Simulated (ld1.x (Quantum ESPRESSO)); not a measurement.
# Dysprosium: generating and testing a PAW potential

Do these settings give a usable potential? It is generated, then checked for transferability, scattering, ghosts and hardness.

Program: ld1.x (Quantum ESPRESSO) 7.5. Reference atom: PBE, scalar-relativistic, spherical and spin-unpolarised. All values are calculated.

**1. The atom and the settings**

The settings as typed:

```json
{"element": "dysprosium (Dy, Z = 66)", "type": "PAW", "frozen core": "[Kr] 4d10", "valence charge": "20", "reference configuration": "4f9.5 5s2 5p6 5d0.5 6s2 6p0", "partial waves": "5s (bound): rcut 1.65, rcutus 2.15 bohr; 6s (bound): rcut 1.65, rcutus 2.15 bohr; 5p (bound): rcut 2.55, rcutus 3.00 bohr; 6p (bound, empty): rcut 2.55, rcutus 3.00 bohr; 5d (bound): rcut 3.55, rcutus 3.95 bohr; 5d channel at 2.2 Ry: rcut 3.55, rcutus 3.95 bohr; 4f (bound): rcut 0.70, rcutus 1.00 bohr; 4f channel at 3.55 Ry: rcut 0.70, rcutus 1.00 bohr", "local potential": "all-electron potential smoothed inside 2.30 bohr (lloc = -1)", "core correction": "a·sin(br)/r model core inside 1.00 bohr", "augmentation charge": "BG, radius 0.80 bohr"}
```

**2. Generation**

Input file Dy.in:

```
 &input
   title='Dy', zed=66., rel=1, dft='PBE', iswitch=3,
   config='[Xe] 4f9.5 5d0.5 6s2 6p0',
   nld=4, rlderiv=4.30, eminld=-6.0, emaxld=5.0, deld=0.02
 /
 &inputp
   pseudotype=3, lpaw=.true., tm=.true., lloc=-1, rcloc=2.30,
   nlcc=.true., rcore=1.00,
   which_augfun='BG', rmatch_augfun=0.80,
   file_pseudopw='Dy.UPF', file_wfcaegen='ae.wfc', file_wfcncgen='nc.wfc', file_beta='beta', file_chi='chi', file_wfcusgen='us.wfc'
 /
8
5S  1  0   2.00   0.00  1.65  2.15  0.0
6S  2  0   2.00   0.00  1.65  2.15  0.0
5P  2  1   6.00   0.00  2.55  3.00  0.0
6P  3  1   0.00   0.00  2.55  3.00  0.0
5D  3  2   0.50   0.00  3.55  3.95  0.0
5D  3  2   0.00   2.20  3.55  3.95  0.0
4F  4  3   9.50   0.00  0.70  1.00  0.0
4F  4  3   0.00   3.55  0.70  1.00  0.0
 &test
   configts(1)='4f9.5 5s2 5p6 5d0.5 6s2 6p0'
 /
```

On the command line:

```
$ ld1.x < Dy.in > Dy.out
```

Output in Dy.out (without the banner and most projector matrices):

```text
     Program LD1 v.7.5
     --------------------------- All-electron run ----------------------------

     Dy
     scalar relativistic calculation

     atomic number is 66.00
     dft =PBE   lsd =0 sic =0 latt =0  beta=0.20 tr2=1.0E-14
     Exchange-correlation= PBE
                           (   1   4   3   4   0   0   0)
     mesh =1265 r(mesh) = 100.51885 a.u. xmin = -7.00 dx = 0.01250
     1 Ry =  13.60569312 eV, c = 137.03599908

     n l     nl                  e(Ry)          e(Ha)          e(eV)
     1 0     1S 1( 2.00)     -3944.3790     -1972.1895    -53666.0100
     2 0     2S 1( 2.00)      -657.0360      -328.5180     -8939.4300
     2 1     2P 1( 6.00)      -582.9556      -291.4778     -7931.5153
     3 0     3S 1( 2.00)      -146.4687       -73.2343     -1992.8078
     3 1     3P 1( 6.00)      -123.7316       -61.8658     -1683.4541
     4 0     4S 1( 2.00)       -29.1798       -14.5899      -397.0120
     4 1     4P 1( 6.00)       -21.6920       -10.8460      -295.1343
     3 2     3D 1(10.00)       -94.5131       -47.2565     -1285.9158
     5 0     5S 1( 2.00)        -3.7417        -1.8709       -50.9084
     5 1     5P 1( 6.00)        -1.9829        -0.9914       -26.9783
     4 2     4D 1(10.00)       -11.4984        -5.7492      -156.4435
     4 3     4F 1( 9.50)        -0.4457        -0.2228        -6.0637
     5 2     5D 1( 0.50)        -0.1294        -0.0647        -1.7610
     6 0     6S 1( 2.00)        -0.2975        -0.1487        -4.0473
     6 1     6P 1( 0.00)        -0.0936        -0.0468        -1.2734

     final scf error:  5.7E-15 reached in  31 iterations

     Etot =  -24314.403100 Ry,  -12157.201550 Ha, -330814.307045 eV

     Ekin =   26234.808731 Ry,   13117.404365 Ha,  356942.756729 eV
     Encl =  -59490.746823 Ry,  -29745.373412 Ha, -809412.844933 eV
     Eh   =    9467.174281 Ry,    4733.587141 Ha,  128807.468011 eV
     Exc  =    -525.639288 Ry,    -262.819644 Ha,   -7151.686851 eV

     normalization and overlap integrals

     s(1S/1S) =  1.000000  <r> =   0.0211  <r2> =    0.0006  r(max) =   0.0134
     s(2S/2S) =  1.000000  <r> =   0.0898  <r2> =    0.0095  r(max) =   0.0760
     s(2P/2P) =  1.000000  <r> =   0.0795  <r2> =    0.0077  r(max) =   0.0614
     s(3S/3S) =  1.000000  <r> =   0.2345  <r2> =    0.0628  r(max) =   0.2145
     s(3P/3P) =  1.000000  <r> =   0.2334  <r2> =    0.0631  r(max) =   0.2118
     s(4S/4S) =  1.000000  <r> =   0.5296  <r2> =    0.3166  r(max) =   0.4955
     s(4P/4P) =  1.000000  <r> =   0.5612  <r2> =    0.3583  r(max) =   0.5145
     s(3D/3D) =  1.000000  <r> =   0.2121  <r2> =    0.0528  r(max) =   0.1734
     s(5S/5S) =  1.000000  <r> =   1.2920  <r2> =    1.8798  r(max) =   1.1593
     s(5P/5P) =  1.000000  <r> =   1.5276  <r2> =    2.6589  r(max) =   1.3137
     s(4D/4D) =  1.000000  <r> =   0.6088  <r2> =    0.4302  r(max) =   0.5341
     s(4F/4F) =  1.000000  <r> =   0.8457  <r2> =    0.9687  r(max) =   0.5341
     s(5D/5D) =  1.000000  <r> =   3.1145  <r2> =   12.3525  r(max) =   2.0094
     s(6S/6S) =  1.000000  <r> =   3.9882  <r2> =   18.1228  r(max) =   3.3546
     s(6P/6P) =  1.000000  <r> =   5.7283  <r2> =   37.9937  r(max) =   4.6429

     ------------------------ End of All-electron run ------------------------

     --------------------- Generating PAW atomic setup --------------------

      Generating local potential from pseudized AE potential:
      Matching radius rcloc =   2.3000

      Local pseudo, rcloc= 2.306 Estimated cut-off energy=     4.71 Ry

      Computing core charge for nlcc:

       r > 1.01 : true rho core
       r < 1.01 : rho core = a sin(br)/r    a=  12.43  b=   2.73

      Integrated core pseudo-charge :   5.63
      Wfc-us  5S rcutus= 2.139  Estimated cut-off energy=    12.14 Ry
      Wfc-us  6S rcutus= 2.139  Estimated cut-off energy=    24.53 Ry
      Wfc-us  5P rcutus= 3.035  Estimated cut-off energy=     9.60 Ry
      Wfc-us  6P rcutus= 3.035  Estimated cut-off energy=    18.03 Ry
      Wfc-us  5D rcutus= 3.996  Estimated cut-off energy=     7.24 Ry
      Wfc-us  5D rcutus= 3.996  Estimated cut-off energy=     9.30 Ry
      Wfc-us  4F rcutus= 1.010  Estimated cut-off energy=   154.00 Ry
      Wfc-us  4F rcutus= 1.010  Estimated cut-off energy=   225.74 Ry

     Required augmentation: BG   radius:    0.800000
     Message from routine us2paw:
     WARNING: using Bloechl style augmentation functions is not a good idea, as analytical overlap are not implemented in pwscf: use BESSEL or GAUSS instead.
     Message from routine us2paw:
     WARNING: using Bloechl style augmentation functions is not a good idea, as analytical overlap are not implemented in pwscf: use BESSEL or GAUSS instead.
     Message from routine us2paw:
     WARNING: using Bloechl style augmentation functions is not a good idea, as analytical overlap are not implemented in pwscf: use BESSEL or GAUSS instead.
     Message from routine us2paw:
     WARNING: using Bloechl style augmentation functions is not a good idea, as analytical overlap are not implemented in pwscf: use BESSEL or GAUSS instead.
     [... 1 repeated line left out ...]
     WARNING: using Bloechl style augmentation functions is not a good idea, as analytical overlap are not implemented in pwscf: use BESSEL or GAUSS instead.
     [... 1 repeated line left out ...]
     WARNING: using Bloechl style augmentation functions is not a good idea, as analytical overlap are not implemented in pwscf: use BESSEL or GAUSS instead.
     [... 1 repeated line left out ...]
     WARNING: using Bloechl style augmentation functions is not a good idea, as analytical overlap are not implemented in pwscf: use BESSEL or GAUSS instead.
     [... 1 repeated line left out ...]
     WARNING: using Bloechl style augmentation functions is not a good idea, as analytical overlap are not implemented in pwscf: use BESSEL or GAUSS instead.
     [... 1 repeated line left out ...]
     WARNING: using Bloechl style augmentation functions is not a good idea, as analytical overlap are not implemented in pwscf: use BESSEL or GAUSS instead.
     [... 1 repeated line left out ...]
     WARNING: using Bloechl style augmentation functions is not a good idea, as analytical overlap are not implemented in pwscf: use BESSEL or GAUSS instead.
     [... 1 repeated line left out ...]
     WARNING: using Bloechl style augmentation functions is not a good idea, as analytical overlap are not implemented in pwscf: use BESSEL or GAUSS instead.
     [... 1 repeated line left out ...]
     WARNING: using Bloechl style augmentation functions is not a good idea, as analytical overlap are not implemented in pwscf: use BESSEL or GAUSS instead.
     [... 1 repeated line left out ...]
     WARNING: using Bloechl style augmentation functions is not a good idea, as analytical overlap are not implemented in pwscf: use BESSEL or GAUSS instead.
     [... 1 repeated line left out ...]
     WARNING: using Bloechl style augmentation functions is not a good idea, as analytical overlap are not implemented in pwscf: use BESSEL or GAUSS instead.
     [... 1 repeated line left out ...]
     WARNING: using Bloechl style augmentation functions is not a good idea, as analytical overlap are not implemented in pwscf: use BESSEL or GAUSS instead.
     [... 1 repeated line left out ...]
     WARNING: using Bloechl style augmentation functions is not a good idea, as analytical overlap are not implemented in pwscf: use BESSEL or GAUSS instead.
     [... 1 repeated line left out ...]
     WARNING: using Bloechl style augmentation functions is not a good idea, as analytical overlap are not implemented in pwscf: use BESSEL or GAUSS instead.
     [... 1 repeated line left out ...]
     WARNING: using Bloechl style augmentation functions is not a good idea, as analytical overlap are not implemented in pwscf: use BESSEL or GAUSS instead.
     [... 1 repeated line left out ...]
     WARNING: using Bloechl style augmentation functions is not a good idea, as analytical overlap are not implemented in pwscf: use BESSEL or GAUSS instead.
     [... 1 repeated line left out ...]
     WARNING: using Bloechl style augmentation functions is not a good idea, as analytical overlap are not implemented in pwscf: use BESSEL or GAUSS instead.
     [... 1 repeated line left out ...]
     WARNING: using Bloechl style augmentation functions is not a good idea, as analytical overlap are not implemented in pwscf: use BESSEL or GAUSS instead.
     [... 1 repeated line left out ...]
     WARNING: using Bloechl style augmentation functions is not a good idea, as analytical overlap are not implemented in pwscf: use BESSEL or GAUSS instead.
     [... 1 repeated line left out ...]
     WARNING: using Bloechl style augmentation functions is not a good idea, as analytical overlap are not implemented in pwscf: use BESSEL or GAUSS instead.
     [... 1 repeated line left out ...]
     WARNING: using Bloechl style augmentation functions is not a good idea, as analytical overlap are not implemented in pwscf: use BESSEL or GAUSS instead.
     [... 1 repeated line left out ...]
     WARNING: using Bloechl style augmentation functions is not a good idea, as analytical overlap are not implemented in pwscf: use BESSEL or GAUSS instead.
     [... 1 repeated line left out ...]
     WARNING: using Bloechl style augmentation functions is not a good idea, as analytical overlap are not implemented in pwscf: use BESSEL or GAUSS instead.
     [... 1 repeated line left out ...]
     WARNING: using Bloechl style augmentation functions is not a good idea, as analytical overlap are not implemented in pwscf: use BESSEL or GAUSS instead.
     [... 1 repeated line left out ...]
     WARNING: using Bloechl style augmentation functions is not a good idea, as analytical overlap are not implemented in pwscf: use BESSEL or GAUSS instead.
     [... 1 repeated line left out ...]
     WARNING: using Bloechl style augmentation functions is not a good idea, as analytical overlap are not implemented in pwscf: use BESSEL or GAUSS instead.
     Gaussians generated with zeta:    51.660156

     Estimated PAW energy = -776.869773 Ryd

     The PAW screened D coefficients
     2.65395     1.72027     0.00000     0.00000     0.00000     0.00000
     0.00000     0.00000
     1.72027     0.71648     0.00000     0.00000     0.00000     0.00000
     0.00000     0.00000
     0.00000     0.00000    -1.30012     0.49067     0.00000     0.00000
     0.00000     0.00000
     0.00000     0.00000     0.49067     0.28558     0.00000     0.00000
     0.00000     0.00000
     0.00000     0.00000     0.00000     0.00000    -0.12967     0.06382
     0.00000     0.00000
     0.00000     0.00000     0.00000     0.00000     0.06382     0.31122
     0.00000     0.00000
     0.00000     0.00000     0.00000     0.00000     0.00000     0.00000
   -10.23587    -5.45289
     0.00000     0.00000     0.00000     0.00000     0.00000     0.00000
    -5.45289    -4.33801

     The PAW descreened D coefficients (US)
   -20.52640   -14.37613     0.00000     0.00000     0.00000     0.00000
     0.00000     0.00000
   -14.37613    -8.14484     0.00000     0.00000     0.00000     0.00000
     0.00000     0.00000
     0.00000     0.00000    32.75764   -12.23224     0.00000     0.00000
     0.00000     0.00000
     0.00000     0.00000   -12.23224   -20.29482     0.00000     0.00000
     0.00000     0.00000
     0.00000     0.00000     0.00000     0.00000    20.82563    13.59219
     0.00000     0.00000
     0.00000     0.00000     0.00000     0.00000    13.59219     2.31901
     0.00000     0.00000
     0.00000     0.00000     0.00000     0.00000     0.00000     0.00000
     9.53920     6.87564
     0.00000     0.00000     0.00000     0.00000     0.00000     0.00000
     6.87564     4.06399

     ------------------- End of pseudopotential generation -------------------

     [... the all-electron block is printed once more ...]


     Computing logarithmic derivative in   4.28069
     Computing logarithmic derivative in   4.28069
     Computing the partial wave expansion
     R is outside the sphere for l=    0 j= 0.00
     R is outside the sphere for l=    0 j= 0.00
     R is outside the sphere for l=    1 j= 0.00
     R is outside the sphere for l=    1 j= 0.00
     R is outside the sphere for l=    2 j= 0.00
     R is outside the sphere for l=    2 j= 0.00
     R is outside the sphere for l=    3 j= 0.00
     R is outside the sphere for l=    3 j= 0.00

     ---------------------- Testing the pseudopotential ----------------------

     Dy
     scalar relativistic calculation

     atomic number is 66.00   valence charge is 20.00
     dft = SLA  PW   PBX  PBC   lsd =0 sic =0 latt =0  beta=0.20 tr2=1.0E-14
     mesh =1265 r(mesh) = 100.51885 xmin = -7.00 dx = 0.01250

     n l     nl             e AE (Ry)        e PS (Ry)    De AE-PS (Ry)
     4 3     4F   1( 9.50)       -0.44567       -0.44577        0.00010
     1 0     5S   1( 2.00)       -3.74170       -3.74189        0.00019
     2 1     5P   1( 6.00)       -1.98287       -1.98277       -0.00010
     3 2     5D   1( 0.50)       -0.12943       -0.12933       -0.00011
     2 0     6S   1( 2.00)       -0.29747       -0.29750        0.00003
     3 1     6P   1( 0.00)       -0.09359       -0.09370        0.00010

     eps = 5.3E-15  iter = 23

     Etot =  -24314.403100 Ry,  -12157.201550 Ha, -330814.307045 eV
     Etotps =  -776.869773 Ry,    -388.434887 Ha,  -10569.851731 eV

     Ekin =     559.509111 Ry,     279.754555 Ha,    7612.509262 eV
     Encl =   -1090.761338 Ry,    -545.380669 Ha,  -14840.564039 eV
     Ehrt =     280.021168 Ry,     140.010584 Ha,    3809.882076 eV
     Ecxc =    -525.638714 Ry,    -262.819357 Ha,   -7151.679030 eV
     (Ecc =      -9.648433 Ry,      -4.824216 Ha,    -131.273614 eV)

     ---------------------- End of pseudopotential test ----------------------
```

It took 2 s on 1 thread of Neoverse-V1, shared host. (Generation and the later configuration tests together.)

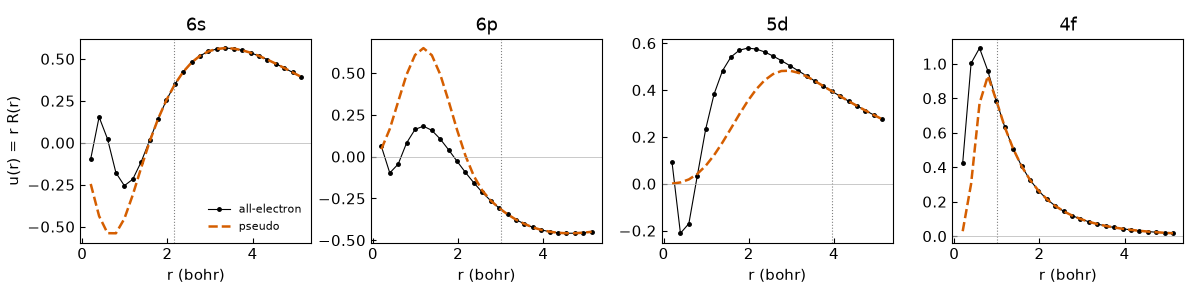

All-electron and pseudo partial waves (6s, 6p, 5d, 4f), with the matching radii dotted. The curves join 26 sampled radii, too few to resolve the innermost nodes.

**3. Configuration tests**

Input file Dy.test.in:

```
 &input
   title='Dy', zed=66., rel=1, dft='PBE', iswitch=2,
   config='[Xe] 4f9.5 5d0.5 6s2 6p0'
 /
 &test
   file_pseudo='Dy.UPF', nconf=8,
   configts(1)='4f9.5 5s2 5p6 5d0.5 6s2 6p0',
   configts(2)='4f10 5s2 5p6 5d0 6s2 6p0',
   configts(3)='4f10 5s2 5p6 5d0 6s1 6p0',
   configts(4)='4f10 5s2 5p6 5d0 6s0 6p0',
   configts(5)='4f10 5s2 5p6 5d0 6s0 6p1',
   configts(6)='4f10 5s2 5p6 5d1 6s1 6p0',
   configts(7)='4f10 5s2 5p5 5d0 6s2 6p0',
   configts(8)='4f10 5s2 5p6 5d0.5 6s1.5 6p0'
 /
```

On the command line:

```
$ ld1.x < Dy.test.in > Dy.test.out
```

Dy.test.out, the pseudopotential blocks:

```text
     ---------------------- Testing the pseudopotential ----------------------

     Dy
     scalar relativistic calculation

     atomic number is 66.00   valence charge is 20.00
     dft =SLA  PW   PBX  PBC   lsd =0 sic =0 latt =0  beta=0.20 tr2=1.0E-14
     mesh =1265 r(mesh) = 100.51885 xmin = -7.00 dx = 0.01250

     n l     nl             e AE (Ry)        e PS (Ry)    De AE-PS (Ry)
     4 3     4F   1( 9.50)       -0.44567       -0.44577        0.00010
     1 0     5S   1( 2.00)       -3.74170       -3.74189        0.00019
     2 1     5P   1( 6.00)       -1.98287       -1.98277       -0.00010
     3 2     5D   1( 0.50)       -0.12943       -0.12933       -0.00011
     2 0     6S   1( 2.00)       -0.29747       -0.29750        0.00003
     3 1     6P   1( 0.00)       -0.09359       -0.09370        0.00010

     eps = 9.3E-16  iter = 25

     Etot =  -24314.403100 Ry,  -12157.201550 Ha, -330814.307045 eV
     Etotps =  -776.869773 Ry,    -388.434886 Ha,  -10569.851727 eV

     Ekin =     559.509111 Ry,     279.754556 Ha,    7612.509270 eV
     Encl =   -1090.761339 Ry,    -545.380669 Ha,  -14840.564043 eV
     Ehrt =     280.021168 Ry,     140.010584 Ha,    3809.882076 eV
     Ecxc =    -525.638714 Ry,    -262.819357 Ha,   -7151.679030 eV
     (Ecc =      -9.648433 Ry,      -4.824216 Ha,    -131.273614 eV)

     ---------------------- End of pseudopotential test ----------------------
```

7 tests gave no usable energy difference (4f10 5s2 5p6 5d0 6s2 6p0; 4f10 5s2 5p6 5d0 6s1 6p0; 4f10 5s2 5p6 5d0 6s0 6p0; 4f10 5s2 5p6 5d0 6s0 6p1; others); the test run stopped with "negative rho".

**4. Logarithmic derivatives**

Taken from the files of the generation run. The phase is arctan(r·u′/u) with u = r·R, unwrapped, with energies in Ry. A pole is an energy at which the radial function vanishes at the test radius. The pseudo phase is shifted by a multiple of π to meet the all-electron one at the reference energy. Levels narrower than the energy grid can be missing from the poles. Left out: p, where the overlap operator is not positive , so their phases aren't trusted. The last column is the largest difference on the grid between −1 and +1 Ry.

| channel | radius (bohr) | reference (Ry) | poles AE | poles PS | window around the reference with phases within 0.05 rad (Ry) | largest difference near zero (rad) |
| --- | --- | --- | --- | --- | --- | --- |
| s | 4.28 | -0.30 | -3.75, 0.24, 3.34 | -3.75, 0.24, 3.38 | the whole range | 0.000 |
| d | 4.28 | -0.13 | 0.04, 2.16 | 0.04, 2.16 | below 3.7 | 0.000 |
| f | 4.28 | -0.45 | -0.45, 1.63, 4.22 | -0.45, 1.63, 4.22 | the whole range | 0.003 |

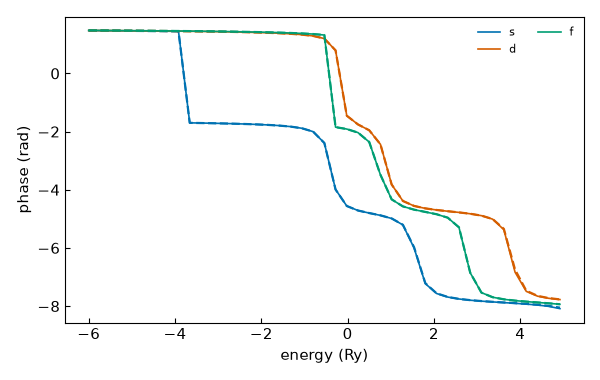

Phases by channel: all-electron solid, pseudo dashed.

**5. Cutoff and ghost test in a Bessel basis**

A separate test, outside the generator: the pseudo-atom's Hamiltonian at the reference potential is diagonalised in spherical Bessel functions j_l(qr) that vanish at 20 bohr, with q² up to the cutoff.

No cutoffs are read. The overlap operator is not positive in p (lowest eigenvalue -2.250), so the test is not defined there. The ghost test is not conclusive.

**6. Summary of results**

```
                                                quantity                        value
                                                 cutoffs               not determined
                                            bound ghosts               not determined
                                     configuration tests  no usable energy difference
largest phase difference near zero energy, channels read                    0.003 rad
         lowest eigenvalue of the overlap (Bessel basis)                   -2.250 (p)
```

**Reading.** The overlap operator is not positive definite in p, so a plane-wave run would break down once the basis is large enough. The test run broke off, so later configurations gave nothing; no test gave an energy difference. No cutoffs are read. Ghosts could not be judged. Near zero energy the phases of the channels with partial waves that could be evaluated agree within 0.003 rad. These are tests on the free atom; a crystal test is still owed.
